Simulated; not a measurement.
# Bands of SnI₂ along high-symmetry lines

A single layer of SnI₂ with a hexagonal cell, 3.8 Å from its lowest to its highest nuclei; a = 4.366 Å in the plane. The bands below were taken from a PBEsol calculation by the program (a plane-wave cutoff of 420 eV and 6 × 6 × 1 k-points). Dots are the computed points. Zero is the top of the valence band.

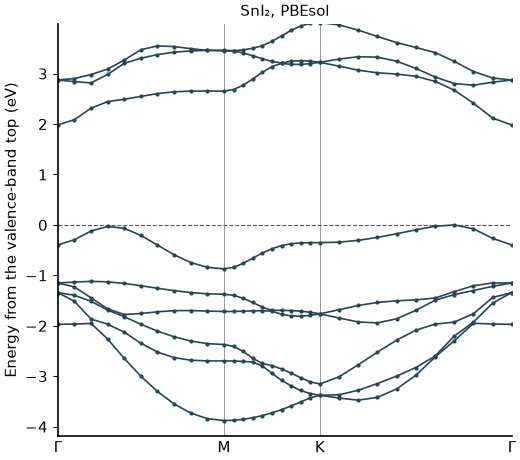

Along this path the valence-band top lies between Γ and K (about 30 % of the way from Γ) and the conduction-band bottom at Γ. The gap between them is 1.98 eV and indirect; the smallest vertical gap is 2.38 eV, at Γ. The uppermost valence band stands alone and spans 0.9 eV. A gap of 0.2 eV parts them from the next set. Gaps from PBEsol tend to fall short of measured ones, often by a third or more. Spin–orbit coupling is left out.

| point | highest filled (eV) | lowest empty (eV) | difference (eV) |
| --- | --- | --- | --- |
| Γ | −0.40 | 1.98 | 2.38 |
| M | −0.87 | 2.65 | 3.52 |
| K | −0.35 | 3.22 | 3.57 |

Run time: 4.7 s on 4 threads of Arm Neoverse V2, shared host (SCF and bands, PBEsol, SnI2, 3 atoms, k-mesh 6×6×1, cutoff 420 eV).
